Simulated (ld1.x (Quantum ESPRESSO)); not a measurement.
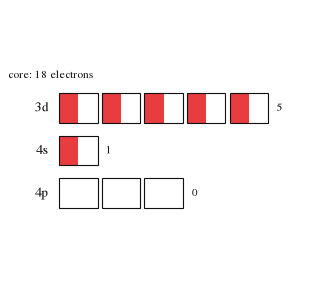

**Figure 1.** The valence shells of the reference configuration: a box for each of the 2l + 1 orbitals, shaded by the share of the shell that is filled, with the electron count at the right.

## Run report: Cr, pseudopotential generation

System: chromium (Cr, Z = 24), core [Ar], reference valence 3d5 4s1 4p0, valence charge 6.
Method: PAW potential, PBE, scalar-relativistic, made with ld1.x (Quantum ESPRESSO) 7.5.

## Input
```
 &input
   title='Cr', zed=24., rel=1, dft='PBE', iswitch=3,
   config='[Ar] 3d5 4s1 4p0',
   nld=3, rlderiv=5.10, eminld=-2.0, emaxld=5.0, deld=0.02
 /
 &inputp
   pseudotype=3, lpaw=.true., tm=.true., lloc=-1, rcloc=2.30,
   nlcc=.true., new_core_ps=.true.,
   which_augfun='GAUSS', rmatch_augfun=1.25,
   file_pseudopw='Cr.UPF', file_wfcaegen='ae.wfc', file_wfcncgen='nc.wfc', file_beta='beta', file_chi='chi', file_wfcusgen='us.wfc'
 /
6
4S  1  0   1.00   0.00  1.55  2.10  0.0
4S  1  0   0.00   0.60  1.55  2.10  0.0
4P  2  1   0.00   0.00  4.45  4.70  0.0
4P  2  1   0.00   0.75  4.45  4.70  0.0
3D  3  2   5.00   0.00  1.35  1.60  0.0
3D  3  2   0.00   0.30  1.35  1.60  0.0
 &test
   configts(1)='3d5 4s1 4p0'
 /
```

Hardware: 1 CPU thread, shared host.

Command:
```bash
ld1.x < Cr.in > Cr.out
```

## Log
```
     Program LD1 v.7.5
     --------------------------- All-electron run ----------------------------

     Cr
     scalar relativistic calculation

     atomic number is 24.00
     dft =PBE   lsd =0 sic =0 latt =0  beta=0.20 tr2=1.0E-14
     Exchange-correlation= PBE
                           (   1   4   3   4   0   0   0)
     mesh =1183 r(mesh) =  99.18097 a.u. xmin = -7.00 dx = 0.01250
     1 Ry =  13.60569312 eV, c = 137.03599908

     n l     nl                  e(Ry)          e(Ha)          e(eV)
     1 0     1S 1( 2.00)      -432.2430      -216.1215     -5880.9659
     2 0     2S 1( 2.00)       -49.0343       -24.5172      -667.1462
     2 1     2P 1( 6.00)       -41.2106       -20.6053      -560.6988
     3 0     3S 1( 2.00)        -5.4382        -2.7191       -73.9910
     3 1     3P 1( 6.00)        -3.3400        -1.6700       -45.4429
     3 2     3D 1( 5.00)        -0.2141        -0.1070        -2.9129
     4 0     4S 1( 1.00)        -0.2945        -0.1473        -4.0069
     4 1     4P 1( 0.00)        -0.0727        -0.0363        -0.9885

     final scf error:  2.9E-15 reached in  30 iterations

     Etot =   -2101.058399 Ry,   -1050.529200 Ha,  -28586.355814 eV

     Ekin =    2122.324354 Ry,    1061.162177 Ha,   28875.693865 eV
     Encl =   -5013.937674 Ry,   -2506.968837 Ha,  -68218.097330 eV
     Eh   =     887.776586 Ry,     443.888293 Ha,   12078.815786 eV
     Exc  =     -97.221665 Ry,     -48.610832 Ha,   -1322.768135 eV

     normalization and overlap integrals

     s(1S/1S) =  1.000000  <r> =   0.0636  <r2> =    0.0054  r(max) =   0.0417
     s(2S/2S) =  1.000000  <r> =   0.2931  <r2> =    0.1015  r(max) =   0.2428
     s(2P/2P) =  1.000000  <r> =   0.2598  <r2> =    0.0831  r(max) =   0.1988
     s(3S/3S) =  1.000000  <r> =   0.9019  <r2> =    0.9400  r(max) =   0.7764
     s(3P/3P) =  1.000000  <r> =   0.9660  <r2> =    1.1034  r(max) =   0.7961
     s(3D/3D) =  1.000000  <r> =   1.5165  <r2> =    3.3298  r(max) =   0.8369
     s(4S/4S) =  1.000000  <r> =   3.4357  <r2> =   13.7956  r(max) =   2.7441
     s(4P/4P) =  1.000000  <r> =   5.2574  <r2> =   33.3166  r(max) =   3.9430

     ------------------------ End of All-electron run ------------------------

     --------------------- Generating PAW atomic setup --------------------

      Generating local potential from pseudized AE potential:
      Matching radius rcloc =   2.3000

      Local pseudo, rcloc= 2.275 Estimated cut-off energy=     4.72 Ry

      Computing core charge for nlcc:

       r > 1.20 : true rho core
      Core charge pseudized with two Bessel functions
      Integrated core pseudo-charge :  10.21
      Wfc-us  4S rcutus= 2.111  Estimated cut-off energy=    26.85 Ry
      Wfc-us  4S rcutus= 2.111  Estimated cut-off energy=    10.16 Ry
      Wfc-us  4P rcutus= 4.697  Estimated cut-off energy=     3.47 Ry
      Wfc-us  4P rcutus= 4.697  Estimated cut-off energy=     7.13 Ry
      Wfc-us  3D rcutus= 1.603  Estimated cut-off energy=    44.58 Ry
      Wfc-us  3D rcutus= 1.603  Estimated cut-off energy=    48.12 Ry

     Required augmentation: GAUSS   radius:    1.250000
     Message from routine us2paw:
     GAUSS augmentation functions are ususally harder than BESSEL; use BESSEL instead unless you have discontinuity in local potential

     Estimated PAW energy = -109.157454 Ryd

     The PAW screened D coefficients
    -0.64534    -0.48634     0.00000     0.00000     0.00000     0.00000
    -0.48634     0.36466     0.00000     0.00000     0.00000     0.00000
     0.00000     0.00000     0.08521     0.14999     0.00000     0.00000
     0.00000     0.00000     0.14999     0.19331     0.00000     0.00000
     0.00000     0.00000     0.00000     0.00000    -1.84968    -1.12929
     0.00000     0.00000     0.00000     0.00000    -1.12929    -0.68582

     The PAW descreened D coefficients (US)
    -2.86029     0.08590     0.00000     0.00000     0.00000     0.00000
     0.08590     0.38265     0.00000     0.00000     0.00000     0.00000
     0.00000     0.00000    -0.14423    -0.43912     0.00000     0.00000
     0.00000     0.00000    -0.43912    -1.00570     0.00000     0.00000
     0.00000     0.00000     0.00000     0.00000    -0.44695    -0.17883
     0.00000     0.00000     0.00000     0.00000    -0.17883    -0.04229

     ------------------- End of pseudopotential generation -------------------

     --------------------------- All-electron run ----------------------------

     Cr
     scalar relativistic calculation

     atomic number is 24.00
     dft = SLA  PW   PBX  PBC   lsd =0 sic =0 latt =0  beta=0.20 tr2=1.0E-14
     Exchange-correlation=  SLA  PW   PBX  PBC
                           (   1   4   3   4   0   0   0)
     mesh =1183 r(mesh) =  99.18097 a.u. xmin = -7.00 dx = 0.01250
     1 Ry =  13.60569312 eV, c = 137.03599908

     n l     nl                  e(Ry)          e(Ha)          e(eV)
     1 0     1S 1( 2.00)      -432.2430      -216.1215     -5880.9659
     2 0     2S 1( 2.00)       -49.0343       -24.5172      -667.1462
     2 1     2P 1( 6.00)       -41.2106       -20.6053      -560.6988
     3 0     3S 1( 2.00)        -5.4382        -2.7191       -73.9910
     3 1     3P 1( 6.00)        -3.3400        -1.6700       -45.4429
     3 2     3D 1( 5.00)        -0.2141        -0.1070        -2.9129
     4 0     4S 1( 1.00)        -0.2945        -0.1473        -4.0069
     4 1     4P 1( 0.00)        -0.0727        -0.0363        -0.9885

     final scf error:  2.9E-15 reached in  30 iterations

     Etot =   -2101.058399 Ry,   -1050.529200 Ha,  -28586.355814 eV

     Ekin =    2122.324354 Ry,    1061.162177 Ha,   28875.693865 eV
     Encl =   -5013.937674 Ry,   -2506.968837 Ha,  -68218.097330 eV
     Eh   =     887.776586 Ry,     443.888293 Ha,   12078.815786 eV
     Exc  =     -97.221665 Ry,     -48.610832 Ha,   -1322.768135 eV

     normalization and overlap integrals

     s(1S/1S) =  1.000000  <r> =   0.0636  <r2> =    0.0054  r(max) =   0.0417
     s(2S/2S) =  1.000000  <r> =   0.2931  <r2> =    0.1015  r(max) =   0.2428
     s(2P/2P) =  1.000000  <r> =   0.2598  <r2> =    0.0831  r(max) =   0.1988
     s(3S/3S) =  1.000000  <r> =   0.9019  <r2> =    0.9400  r(max) =   0.7764
     s(3P/3P) =  1.000000  <r> =   0.9660  <r2> =    1.1034  r(max) =   0.7961
     s(3D/3D) =  1.000000  <r> =   1.5165  <r2> =    3.3298  r(max) =   0.8369
     s(4S/4S) =  1.000000  <r> =   3.4357  <r2> =   13.7956  r(max) =   2.7441
     s(4P/4P) =  1.000000  <r> =   5.2574  <r2> =   33.3166  r(max) =   3.9430

     ------------------------ End of All-electron run ------------------------

     Computing logarithmic derivative in   5.09478

       Warning: n=1, l=0 expected 0 nodes, found 1
       Setting wfc to zero for this iteration
       (This warning will only be printed once per wavefunction)

       Zero norm: self consistency problem; state:  2 (l=  0, j=0.0)
       Zero norm: self consistency problem; state:  2 (l=  0, j=0.0)
       Zero norm: self consistency problem; state:  2 (l=  0, j=0.0)

       Warning: n=3, l=2 expected 0 nodes, found 1
       Setting wfc to zero for this iteration
       (This warning will only be printed once per wavefunction)

       Zero norm: self consistency problem; state:  2 (l=  0, j=0.0)
       Zero norm: self consistency problem; state:  2 (l=  0, j=0.0)
       Zero norm: self consistency problem; state:  2 (l=  0, j=0.0)
       Zero norm: self consistency problem; state:  2 (l=  0, j=0.0)
       Zero norm: self consistency problem; state:  2 (l=  0, j=0.0)
       Zero norm: self consistency problem; state:  2 (l=  0, j=0.0)
       Zero norm: self consistency problem; state:  2 (l=  0, j=0.0)
       Zero norm: self consistency problem; state:  2 (l=  0, j=0.0)
       Zero norm: self consistency problem; state:  2 (l=  0, j=0.0)
       Zero norm: self consistency problem; state:  2 (l=  0, j=0.0)
       Zero norm: self consistency problem; state:  2 (l=  0, j=0.0)
       Zero norm: self consistency problem; state:  2 (l=  0, j=0.0)
       Zero norm: self consistency problem; state:  2 (l=  0, j=0.0)
       Zero norm: self consistency problem; state:  2 (l=  0, j=0.0)
       Zero norm: self consistency problem; state:  2 (l=  0, j=0.0)
       Zero norm: self consistency problem; state:  2 (l=  0, j=0.0)
       Zero norm: self consistency problem; state:  2 (l=  0, j=0.0)
       Zero norm: self consistency problem; state:  2 (l=  0, j=0.0)
       Zero norm: self consistency problem; state:  2 (l=  0, j=0.0)
       Zero norm: self consistency problem; state:  2 (l=  0, j=0.0)
       Zero norm: self consistency problem; state:  2 (l=  0, j=0.0)
       Zero norm: self consistency problem; state:  2 (l=  0, j=0.0)
       Zero norm: self consistency problem; state:  2 (l=  0, j=0.0)
       Zero norm: self consistency problem; state:  2 (l=  0, j=0.0)
       Zero norm: self consistency problem; state:  2 (l=  0, j=0.0)
       Zero norm: self consistency problem; state:  2 (l=  0, j=0.0)
       Zero norm: self consistency problem; state:  2 (l=  0, j=0.0)
       Zero norm: self consistency problem; state:  2 (l=  0, j=0.0)
       Zero norm: self consistency problem; state:  2 (l=  0, j=0.0)

 %%%%%%%%%%%%%%%%%%%%%%%%%%%%%%%%%%%%%%%%%%%%%%%%%%%%%%%%%%%%%%%%%%%%%%%%%%%%%%
     Error in routine run_pseudo (1):
     Errors in PS-KS equation
 %%%%%%%%%%%%%%%%%%%%%%%%%%%%%%%%%%%%%%%%%%%%%%%%%%%%%%%%%%%%%%%%%%%%%%%%%%%%%%

     stopping ...
```

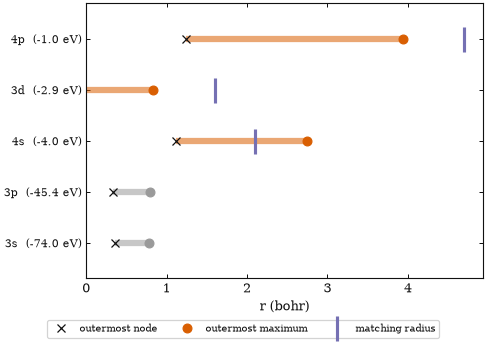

**Figure 2.** Outer shells of the all-electron reference atom: each bar runs from the outermost node (or the nucleus) to the outermost maximum of u(r); the tick is the radius chosen for the pseudo-wave. Shells without a tick have no pseudo-wave of their own. Levels, nodes and maxima are from ld1.x, scalar-relativistic.

- Radii against the shells: 4s: 2.10 bohr, between node and maximum; 3d: 1.60 bohr, outside the maximum; 4p: 4.70 bohr, outside the maximum.

## Outcome

| quantity | value |
| --- | --- |
| outcome | ended with an error |
| wall time | 0.98 s |

## What went wrong

The generator stopped with the message “run_pseudo: Errors in PS-KS equation”. In words: the pseudo-atom solver did not find the valence states with the expected number of nodes, which is the usual sign of a ghost state.
